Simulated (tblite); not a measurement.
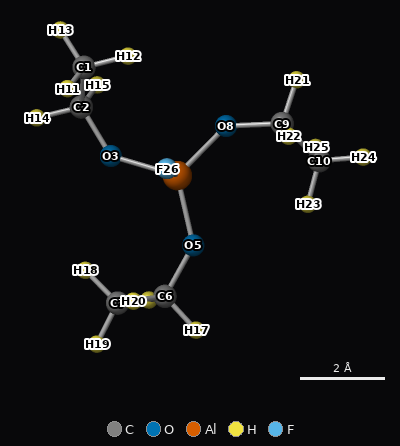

*The structure as given in the input (ball-and-stick view, seen at a tilt; atoms are numbered from 1 in the order of the input). Sticks mark near contacts.*

Bond lengths as drawn: Al–F 1.84 Å, Al–O 1.69 to 1.72 Å, C–C 1.50 to 1.53 Å, C–H 1.07 to 1.13 Å and C–O 1.37 to 1.40 Å.

Run report: C6H15AlFO3 (charge −1), geometry relaxation (part 1 of 4)

- system: C6H15AlFO3, charge −1, SMILES CC[O][Al-]([F])([O]CC)[O]CC
- method: GFN2-xTB geometry optimisation, gas phase (tblite 0.8.0)

Log
```
step      E/eV     max force
  0   -1059.23266    3.637
  1   -1059.59456    3.078
  2   -1059.98116    1.518
  3   -1060.13576    1.973
  4   -1060.30224    1.315
  5   -1060.36421    0.621
  6   -1060.40959    0.452
  7   -1060.43597    0.333
  8   -1060.45542    0.435
  9   -1060.47427    0.379
 10   -1060.48820    0.264
 11   -1060.49468    0.231
 12   -1060.49938    0.223
 13   -1060.50514    0.221
 14   -1060.50932    0.181
 15   -1060.51201    0.148
 16   -1060.51396    0.108
 17   -1060.51592    0.127
 18   -1060.51810    0.103
 19   -1060.52016    0.119
 20   -1060.52189    0.092
 21   -1060.52360    0.119
 22   -1060.52560    0.119
 23   -1060.52777    0.110
 24   -1060.52983    0.112
 25   -1060.53158    0.093
 26   -1060.53298    0.095
 27   -1060.53417    0.082
 28   -1060.53524    0.079
 29   -1060.53620    0.071
 30   -1060.53707    0.054
 31   -1060.53790    0.074
 32   -1060.53873    0.085
 33   -1060.53955    0.069
 34   -1060.54025    0.056
 35   -1060.54087    0.051
 36   -1060.54153    0.069
 37   -1060.54242    0.084
 38   -1060.54356    0.088
 39   -1060.54478    0.099
 40   -1060.54585    0.083
 41   -1060.54676    0.065
 42   -1060.54752    0.072
 43   -1060.54820    0.077
 44   -1060.54884    0.067
 45   -1060.54936    0.043
 46   -1060.54975    0.041
 47   -1060.55006    0.037
 48   -1060.55037    0.040
 49   -1060.55071    0.042
 50   -1060.55113    0.049
 51   -1060.55170    0.054
 52   -1060.55242    0.051
 53   -1060.55313    0.066
 54   -1060.55385    0.069
 55   -1060.55445    0.050
 56   -1060.55499    0.055
 57   -1060.55557    0.051
 58   -1060.55630    0.073
 59   -1060.55726    0.069
 60   -1060.55841    0.064
 61   -1060.55964    0.064
 62   -1060.56080    0.073
 63   -1060.56173    0.087
 64   -1060.56232    0.057
 65   -1060.56268    0.054
 66   -1060.56310    0.039
 67   -1060.56351    0.035
 68   -1060.56384    0.035
 69   -1060.56419    0.039
 70   -1060.56448    0.041
 71   -1060.56475    0.040
 72   -1060.56509    0.039
 73   -1060.56541    0.036
 74   -1060.56574    0.036
 75   -1060.56597    0.029
 76   -1060.56613    0.020
 77   -1060.56623    0.019
 78   -1060.56632    0.019
 79   -1060.56641    0.022
 80   -1060.56654    0.026
 81   -1060.56673    0.038
 82   -1060.56696    0.042
 83   -1060.56721    0.034
 84   -1060.56745    0.029
 85   -1060.56765    0.026
 86   -1060.56785    0.034
 87   -1060.56808    0.041
 88   -1060.56838    0.040
 89   -1060.56872    0.037
 90   -1060.56907    0.041
 91   -1060.56936    0.041
 92   -1060.56954    0.067
 93   -1060.56980    0.033
 94   -1060.56999    0.018
 95   -1060.57010    0.018
 96   -1060.57019    0.018
 97   -1060.57027    0.018
 98   -1060.57035    0.018
 99   -1060.57043    0.017
100   -1060.57051    0.017
101   -1060.57059    0.016
102   -1060.57067    0.019
103   -1060.57076    0.020
104   -1060.57083    0.016
105   -1060.57089    0.013
106   -1060.57094    0.013
107   -1060.57100    0.016
108   -1060.57108    0.019
109   -1060.57118    0.019
110   -1060.57128    0.019
111   -1060.57142    0.024
112   -1060.57161    0.029
113   -1060.57190    0.031
114   -1060.57222    0.034
115   -1060.57248    0.036
116   -1060.57264    0.038
117   -1060.57288    0.038
118   -1060.57318    0.038
119   -1060.57387    0.042
120   -1060.57429    0.039
121   -1060.57459    0.029
122   -1060.57476    0.027
123   -1060.57487    0.015
124   -1060.57492    0.016
125   -1060.57496    0.011
126   -1060.57498    0.010
```

Trajectory as extended XYZ (Å, eV, eV/Å), 31 of the 127 frames kept, from step=0 to step=126
```
26
Properties=species:S:1:pos:R:3:forces:R:3 step=0 energy=-1059.23266
C     2.8101   -1.1913   -1.4378   -1.0170   0.6150  -0.9220
C     2.3334   -1.7074   -0.1086    0.2270  -0.2410   1.2690
O     1.0393   -1.3837    0.2183    0.0690   0.3120   0.6030
Al    0.0574    0.0329    0.2393   -0.7030  -0.3680  -3.5490
O    -1.5760   -0.1126    0.7119   -0.2210  -0.6250   1.0290
C    -2.4731   -1.1418    1.0106    0.9930   0.5040   0.7890
C    -2.6516   -2.1130   -0.1335   -0.0680  -1.0730   0.1170
O     0.7422    1.5363   -0.1127    0.4790   1.6540   1.5810
C     0.3503    2.8626   -0.1468   -0.1720  -0.4400   0.0220
C    -0.3985    3.2948    1.1175    0.4740   0.4440   0.3590
H     2.1541   -1.5881   -2.2478    0.4610   0.3390   0.6220
H     2.7265   -0.0918   -1.4557   -0.1130  -0.5250   0.0550
H     3.8245   -1.4735   -1.6240    0.6480  -0.2390  -0.1110
H     2.4326   -2.8195   -0.0781   -0.0500   0.1350  -0.1000
H     3.0138   -1.3228    0.7056   -0.1190  -0.1880  -0.4860
H    -2.1186   -1.6827    1.9383   -0.2360   0.1210  -0.6520
H    -3.4305   -0.6769    1.2892   -0.2360   0.0270  -0.1340
H    -1.7013   -2.6164   -0.3856   -0.3680   0.5550   0.1590
H    -3.3714   -2.9018    0.1626    0.1820   0.3030  -0.1380
H    -3.0279   -1.6027   -1.0086    0.0930   0.1190  -0.0980
H     1.2414    3.4971   -0.2757    0.1880   0.1190   0.0800
H    -0.3022    3.0622   -1.0293    0.1620  -0.2880   0.3140
H    -1.3009    2.7266    1.2687   -0.0980  -0.4010  -0.1670
H    -0.6773    4.3486    1.0568    0.0650   0.0800  -0.0330
H     0.2480    3.1610    2.0034   -0.2320  -0.0090  -0.3880
F    -0.3083    0.1083   -1.5658   -0.4100  -0.9280  -0.2220
26
Properties=species:S:1:pos:R:3:forces:R:3 step=4 energy=-1060.30224
C     2.8012   -1.1876   -1.4342   -0.2400   0.0900  -0.1340
C     2.3285   -1.7074   -0.0738    0.0910   0.1160   0.1400
O     1.0483   -1.3380    0.2818    0.0690   0.3190  -0.2290
Al   -0.0059    0.0162   -0.0571    0.2100   0.1230   0.5570
O    -1.5257   -0.1357    0.7895    0.1270  -0.2440  -0.1560
C    -2.4530   -1.1312    1.0330    0.2550   0.0520   0.1270
C    -2.6575   -2.1222   -0.1163    0.0660  -0.0530  -0.0020
O     0.7888    1.5816    0.0515   -0.3360  -0.2720  -0.0100
C     0.3538    2.8826   -0.1156    0.1380  -0.3900   0.0780
C    -0.4029    3.3252    1.1279    0.0960   0.1180   0.0960
H     2.1598   -1.5756   -2.2261    0.0300  -0.0070   0.1250
H     2.7069   -0.1038   -1.4498   -0.0030  -0.0660   0.0920
H     3.8351   -1.4800   -1.6307   -0.0500   0.0090   0.0670
H     2.4234   -2.8147   -0.0823   -0.1890   0.0580   0.0720
H     3.0330   -1.3288    0.6885    0.0800  -0.0720   0.0150
H    -2.1285   -1.7003    1.9202   -0.1090  -0.0960   0.0580
H    -3.4376   -0.6798    1.2741    0.0920   0.1260  -0.0150
H    -1.7061   -2.5790   -0.3738    0.0480   0.0570   0.1030
H    -3.3774   -2.8999    0.1618    0.0940   0.1290   0.0090
H    -3.0125   -1.6020   -0.9979   -0.0520   0.1160  -0.0510
H     1.2486    3.5165   -0.2682   -0.0200   0.1100   0.0570
H    -0.2960    3.0256   -1.0052    0.1560  -0.2640   0.1870
H    -1.2841    2.7018    1.2470    0.0090   0.0080  -0.0760
H    -0.6754    4.3735    1.0580   -0.1220   0.1650   0.0900
H     0.2434    3.1596    1.9886   -0.0720   0.1010   0.0400
F    -0.3725    0.0082   -1.6789   -0.3670  -0.2320  -1.2410
26
Properties=species:S:1:pos:R:3:forces:R:3 step=8 energy=-1060.45542
C     2.7903   -1.1839   -1.4310    0.1330  -0.0360   0.0820
C     2.3322   -1.6920   -0.0628   -0.0200   0.0500  -0.1200
O     1.0645   -1.2767    0.2668    0.0530   0.0920  -0.1070
Al   -0.0155    0.0161   -0.1265   -0.1540  -0.1480  -0.3790
O    -1.4820   -0.1718    0.7843    0.0860  -0.0590  -0.1370
C    -2.4311   -1.1308    1.0429   -0.0740  -0.0820  -0.0990
C    -2.6497   -2.1144   -0.1128    0.0290   0.0880  -0.0010
O     0.7575    1.5531    0.0918   -0.0630  -0.0920  -0.1810
C     0.3691    2.8593   -0.0893   -0.0760   0.1400   0.0380
C    -0.4000    3.3440    1.1362   -0.0390  -0.0480   0.0250
H     2.1515   -1.5792   -2.2121   -0.1050  -0.0330   0.0070
H     2.6980   -0.1044   -1.4356   -0.0220   0.0700   0.0120
H     3.8242   -1.4775   -1.6234    0.0010   0.0240  -0.0100
H     2.3886   -2.8015   -0.0697   -0.1500   0.0440   0.0750
H     3.0550   -1.3378    0.6926    0.0220  -0.0050   0.0530
H    -2.1437   -1.7204    1.9314   -0.0020   0.0230   0.0510
H    -3.4144   -0.6596    1.2685    0.1840   0.1360   0.0210
H    -1.6942   -2.5632   -0.3581    0.0640  -0.0120  -0.0140
H    -3.3690   -2.8854    0.1658    0.0080  -0.0100   0.0220
H    -3.0105   -1.5875   -0.9935    0.0560   0.0430   0.0670
H     1.2476    3.5223   -0.2540    0.0670  -0.2400   0.0870
H    -0.2728    2.9733   -0.9745   -0.0280  -0.0520  -0.0700
H    -1.2741    2.7041    1.2317   -0.0270   0.1030   0.0520
H    -0.6890    4.3953    1.0699    0.0190  -0.0960  -0.0200
H     0.2340    3.1781    2.0015   -0.0390   0.1190   0.1530
F    -0.4304   -0.0547   -1.8280    0.0770  -0.0200   0.3950
26
Properties=species:S:1:pos:R:3:forces:R:3 step=13 energy=-1060.50514
C     2.8004   -1.1826   -1.4292   -0.0790   0.0320  -0.0650
C     2.3340   -1.6809   -0.0668    0.0380  -0.0390   0.1060
O     1.0760   -1.2416    0.2419    0.0080  -0.0290   0.0130
Al   -0.0300   -0.0018   -0.1778    0.0660   0.0050   0.1340
O    -1.4575   -0.1999    0.7576   -0.0410  -0.0230   0.0370
C    -2.4219   -1.1343    1.0384    0.0920   0.0570   0.0760
C    -2.6436   -2.1123   -0.1109   -0.0050  -0.0720   0.0110
O     0.7269    1.5296    0.0626   -0.0830   0.0830  -0.0400
C     0.3601    2.8480   -0.0820    0.0000  -0.1020  -0.0040
C    -0.4030    3.3418    1.1487    0.0310   0.0080  -0.0170
H     2.1389   -1.5804   -2.1964    0.0640   0.0230   0.0250
H     2.6945   -0.1005   -1.4309    0.0450  -0.0450  -0.0110
H     3.8309   -1.4726   -1.6298    0.0320   0.0020  -0.0390
H     2.3473   -2.7906   -0.0530    0.0110  -0.0050  -0.0230
H     3.0593   -1.3422    0.6996   -0.0370  -0.0080  -0.0150
H    -2.1465   -1.7169    1.9394    0.0190   0.0460  -0.0220
H    -3.3765   -0.6199    1.2699   -0.0180   0.0320  -0.0190
H    -1.6829   -2.5579   -0.3567   -0.0480   0.0120   0.0130
H    -3.3639   -2.8849    0.1669    0.0270   0.0110  -0.0430
H    -2.9969   -1.5711   -0.9831    0.0050   0.0050  -0.0190
H     1.2669    3.4719   -0.2298   -0.0200  -0.0650   0.0280
H    -0.2753    2.9669   -0.9771    0.0380   0.1300   0.1040
H    -1.2864    2.7197    1.2471   -0.0360  -0.0060   0.0770
H    -0.6896    4.3905    1.0641    0.0090  -0.0010  -0.0580
H     0.2180    3.2082    2.0340   -0.0540   0.0030  -0.0460
F    -0.4433   -0.0815   -1.8347   -0.0640  -0.0560  -0.2040
26
Properties=species:S:1:pos:R:3:forces:R:3 step=17 energy=-1060.51592
C     2.8038   -1.1831   -1.4287    0.0450  -0.0250   0.0330
C     2.3373   -1.6824   -0.0624   -0.0060   0.0040  -0.0650
O     1.0806   -1.2364    0.2419   -0.0020  -0.0300   0.0000
Al   -0.0309   -0.0098   -0.1920   -0.0550  -0.0530  -0.1020
O    -1.4465   -0.2065    0.7565    0.0180   0.0430  -0.0020
C    -2.4145   -1.1297    1.0425   -0.0500  -0.0180  -0.0340
C    -2.6429   -2.1128   -0.1065    0.0110   0.0640  -0.0030
O     0.7053    1.5225    0.0493   -0.0560  -0.0710  -0.0350
C     0.3551    2.8394   -0.0762    0.0000   0.0670   0.0330
C    -0.4074    3.3411    1.1512   -0.0340   0.0100   0.0230
H     2.1416   -1.5785   -2.1913   -0.0130  -0.0220  -0.0500
H     2.7007   -0.1029   -1.4318    0.0220   0.0270   0.0110
H     3.8356   -1.4694   -1.6405   -0.0290  -0.0120   0.0170
H     2.3373   -2.7908   -0.0517    0.0670  -0.0260  -0.0140
H     3.0579   -1.3438    0.7035    0.0300  -0.0160   0.0300
H    -2.1410   -1.7084    1.9432   -0.0010   0.0070   0.0430
H    -3.3650   -0.6014    1.2667   -0.0080  -0.0340   0.0030
H    -1.6840   -2.5557   -0.3550    0.0250  -0.0250   0.0200
H    -3.3619   -2.8878    0.1607   -0.0120   0.0140   0.0090
H    -2.9888   -1.5666   -0.9795   -0.0170  -0.0080   0.0020
H     1.2744    3.4427   -0.2144    0.0190   0.0620   0.0390
H    -0.2755    2.9950   -0.9655   -0.0100   0.0580  -0.0160
H    -1.2956    2.7255    1.2676    0.0090   0.0180  -0.0130
H    -0.6871    4.3895    1.0480   -0.0170   0.0120  -0.0310
H     0.2055    3.2192    2.0402    0.0380  -0.0030   0.0190
F    -0.4577   -0.1045   -1.8637    0.0250  -0.0440   0.0840
26
Properties=species:S:1:pos:R:3:forces:R:3 step=21 energy=-1060.52360
C     2.8081   -1.1850   -1.4294   -0.0050   0.0160  -0.0320
C     2.3421   -1.6871   -0.0651    0.0080  -0.0160   0.0210
O     1.0827   -1.2466    0.2399   -0.0080  -0.0130  -0.0400
Al   -0.0392   -0.0286   -0.2095    0.0250   0.0280   0.0770
O    -1.4447   -0.2020    0.7573   -0.0420  -0.0270  -0.0040
C    -2.4138   -1.1259    1.0441    0.0140   0.0120   0.0190
C    -2.6399   -2.1073   -0.1046   -0.0050  -0.0580   0.0060
O     0.6698    1.5142    0.0237   -0.0050   0.0790  -0.0220
C     0.3507    2.8425   -0.0685   -0.0140  -0.0040  -0.0450
C    -0.4129    3.3441    1.1578    0.0360   0.0130   0.0050
H     2.1469   -1.5799   -2.1975    0.0170   0.0370   0.0390
H     2.7142   -0.1026   -1.4305   -0.0140  -0.0230   0.0010
H     3.8365   -1.4727   -1.6444    0.0520  -0.0420   0.0190
H     2.3525   -2.7972   -0.0574    0.0260   0.0100  -0.0140
H     3.0600   -1.3509    0.7094   -0.0120  -0.0140  -0.0590
H    -2.1382   -1.6962    1.9523   -0.0350  -0.0050  -0.0370
H    -3.3637   -0.5980    1.2648   -0.0350  -0.0110   0.0110
H    -1.6826   -2.5594   -0.3477    0.0050   0.0280   0.0030
H    -3.3615   -2.8826    0.1570   -0.0200   0.0180   0.0400
H    -2.9879   -1.5648   -0.9792    0.0310   0.0140   0.0070
H     1.2811    3.4359   -0.1905   -0.0020  -0.0070   0.0580
H    -0.2737    3.0384   -0.9556    0.0110   0.0060  -0.0440
H    -1.3025    2.7336    1.2816    0.0020  -0.0070  -0.0340
H    -0.6897    4.3905    1.0281   -0.0110   0.0110   0.0760
H     0.2037    3.2267    2.0455   -0.0020   0.0480   0.0250
F    -0.4621   -0.1345   -1.8694   -0.0160  -0.0910  -0.0750
26
Properties=species:S:1:pos:R:3:forces:R:3 step=25 energy=-1060.53158
C     2.8186   -1.1869   -1.4320    0.0260  -0.0210   0.0220
C     2.3473   -1.6939   -0.0713    0.0010   0.0020  -0.0270
O     1.0834   -1.2586    0.2262    0.0100   0.0140  -0.0160
Al   -0.0460   -0.0407   -0.2210   -0.0030   0.0190  -0.0400
O    -1.4487   -0.2018    0.7554    0.0080   0.0100  -0.0080
C    -2.4170   -1.1231    1.0460   -0.0350  -0.0130  -0.0030
C    -2.6383   -2.1085   -0.1002   -0.0200   0.0330   0.0230
O     0.6332    1.5180   -0.0069    0.0120  -0.0080  -0.0230
C     0.3440    2.8531   -0.0680    0.0140   0.0410   0.0320
C    -0.4144    3.3515    1.1657   -0.0390   0.0080  -0.0340
H     2.1532   -1.5735   -2.1976    0.0040  -0.0030  -0.0280
H     2.7243   -0.1052   -1.4282    0.0390   0.0020  -0.0060
H     3.8469   -1.4867   -1.6410   -0.0150   0.0210  -0.0040
H     2.3742   -2.8029   -0.0671   -0.0580  -0.0180  -0.0130
H     3.0630   -1.3601    0.7027    0.0030   0.0480   0.0200
H    -2.1456   -1.6891    1.9557    0.0010  -0.0350   0.0140
H    -3.3709   -0.5994    1.2658   -0.0020   0.0090  -0.0160
H    -1.6779   -2.5572   -0.3384   -0.0340  -0.0100   0.0160
H    -3.3680   -2.8737    0.1660    0.0050  -0.0280  -0.0060
H    -2.9781   -1.5607   -0.9752    0.0190  -0.0230   0.0060
H     1.2883    3.4315   -0.1518    0.0000  -0.0240  -0.0520
H    -0.2678    3.0816   -0.9593    0.0660   0.0280   0.0370
H    -1.3050    2.7406    1.2837    0.0260  -0.0080   0.0230
H    -0.6965    4.3964    1.0324   -0.0030   0.0130   0.0710
H     0.2024    3.2475    2.0575   -0.0460  -0.0090  -0.0620
F    -0.4687   -0.1937   -1.8872    0.0210  -0.0500   0.0750
26
Properties=species:S:1:pos:R:3:forces:R:3 step=29 energy=-1060.53620
C     2.8281   -1.1901   -1.4336   -0.0100   0.0150  -0.0290
C     2.3510   -1.6981   -0.0767   -0.0130   0.0190   0.0140
O     1.0855   -1.2624    0.2139    0.0000   0.0420   0.0140
Al   -0.0502   -0.0469   -0.2303   -0.0080  -0.0080   0.0460
O    -1.4512   -0.2017    0.7530   -0.0030  -0.0190   0.0230
C    -2.4217   -1.1212    1.0490    0.0200   0.0050   0.0070
C    -2.6414   -2.1077   -0.0935   -0.0010  -0.0330  -0.0150
O     0.6086    1.5214   -0.0342   -0.0140   0.0150   0.0230
C     0.3426    2.8632   -0.0647    0.0170  -0.0060  -0.0280
C    -0.4215    3.3579    1.1665    0.0220   0.0000   0.0260
H     2.1607   -1.5693   -2.2022    0.0250  -0.0020  -0.0130
H     2.7410   -0.1077   -1.4282    0.0290   0.0020  -0.0010
H     3.8545   -1.4920   -1.6420    0.0210  -0.0070  -0.0120
H     2.3748   -2.8085   -0.0753   -0.0300   0.0350   0.0150
H     3.0627   -1.3579    0.7011   -0.0220  -0.0190  -0.0100
H    -2.1502   -1.6886    1.9596   -0.0140   0.0150  -0.0040
H    -3.3753   -0.5954    1.2637    0.0070   0.0100   0.0090
H    -1.6820   -2.5586   -0.3280    0.0060  -0.0270   0.0260
H    -3.3714   -2.8740    0.1693   -0.0110  -0.0040  -0.0110
H    -2.9688   -1.5615   -0.9727   -0.0320  -0.0060  -0.0140
H     1.2975    3.4214   -0.1354    0.0450   0.0290  -0.0060
H    -0.2521    3.1216   -0.9563   -0.0040   0.0230  -0.0400
H    -1.3064    2.7424    1.2920   -0.0230  -0.0140  -0.0260
H    -0.7029    4.4041    1.0464   -0.0330   0.0060  -0.0050
H     0.1934    3.2581    2.0565    0.0340  -0.0490   0.0380
F    -0.4696   -0.2439   -1.8859   -0.0080  -0.0210  -0.0260
26
Properties=species:S:1:pos:R:3:forces:R:3 step=34 energy=-1060.54025
C     2.8361   -1.1899   -1.4389    0.0230  -0.0040   0.0240
C     2.3484   -1.6923   -0.0812   -0.0020   0.0100  -0.0080
O     1.0881   -1.2470    0.2117    0.0070   0.0280   0.0170
Al   -0.0569   -0.0457   -0.2296   -0.0100   0.0340  -0.0440
O    -1.4519   -0.2072    0.7594    0.0150   0.0070  -0.0040
C    -2.4260   -1.1231    1.0505   -0.0200  -0.0060  -0.0020
C    -2.6454   -2.1132   -0.0912   -0.0050   0.0110   0.0180
O     0.5923    1.5298   -0.0420   -0.0150  -0.0090  -0.0360
C     0.3477    2.8762   -0.0674   -0.0050   0.0060   0.0050
C    -0.4199    3.3607    1.1694   -0.0040  -0.0180  -0.0200
H     2.1731   -1.5663   -2.2121    0.0000   0.0180  -0.0050
H     2.7619   -0.1069   -1.4307    0.0000   0.0110  -0.0260
H     3.8626   -1.4978   -1.6440   -0.0090  -0.0170   0.0190
H     2.3595   -2.8013   -0.0759   -0.0070  -0.0110  -0.0090
H     3.0586   -1.3588    0.6982    0.0390   0.0010   0.0120
H    -2.1596   -1.6888    1.9624   -0.0070  -0.0140   0.0210
H    -3.3763   -0.5913    1.2643   -0.0130  -0.0060  -0.0090
H    -1.6853   -2.5692   -0.3133   -0.0090  -0.0070  -0.0170
H    -3.3784   -2.8770    0.1693   -0.0200  -0.0050   0.0120
H    -2.9715   -1.5691   -0.9735    0.0180  -0.0260   0.0090
H     1.3124    3.4241   -0.1310   -0.0280  -0.0170   0.0290
H    -0.2366    3.1492   -0.9640    0.0030   0.0160   0.0240
H    -1.3047    2.7402    1.2835    0.0240  -0.0120  -0.0240
H    -0.7152    4.4059    1.0637    0.0390  -0.0160  -0.0020
H     0.1944    3.2465    2.0602   -0.0070  -0.0120  -0.0200
F    -0.4714   -0.2832   -1.8858   -0.0080   0.0370   0.0360
```

The GFN2-xTB geometry optimisation behind this (26 atoms in its input) took 5.1 s of wall time on one thread of Arm Neoverse N1. The host was shared with other jobs, which can slow a run.
